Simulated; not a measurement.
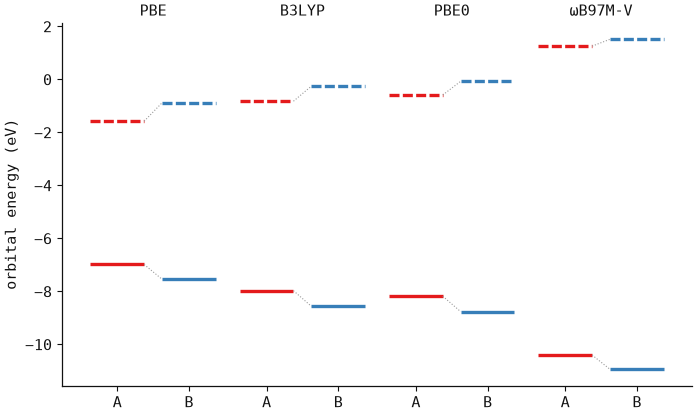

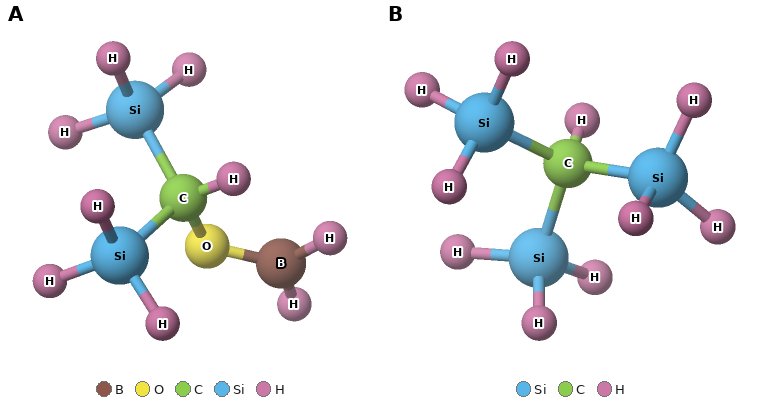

One change: A, CH₉BOSi₂ (SMILES BOC([SiH3])[SiH3]), becomes B, CH₁₀Si₃ (SMILES [SiH3]C([SiH3])[SiH3]). BH₂O (bound through O) on C is replaced by SiH₃. HOMO (solid) and LUMO (dashed) computed in def2-TZVPP at PBE0-D4/def2-TZVP geometries, both minima by their frequencies, gas phase. Empty levels above zero depend strongly on the basis.

> What does the change do to HOMO and LUMO?

PBE: the HOMO falls by 0.56 eV, the LUMO rises by 0.70 eV, and the separation goes from 5.41 to 6.66 eV. B3LYP: the HOMO falls by 0.59 eV, the LUMO rises by 0.57 eV, and the separation goes from 7.15 to 8.31 eV. PBE0: the HOMO falls by 0.58 eV, the LUMO rises by 0.52 eV, and the separation goes from 7.60 to 8.70 eV. ωB97M-V: the HOMO falls by 0.54 eV, the LUMO rises by 0.26 eV, and the separation goes from 11.66 to 12.46 eV.

> Do the functionals agree on the effect?

They agree on the direction for both levels; the HOMO shift lies between −0.59 and −0.54 eV and the LUMO shift between 0.26 and 0.70 eV, while the separations themselves differ by up to 6.3 eV between functionals.

Caveats: one conformer of each flexible molecule.
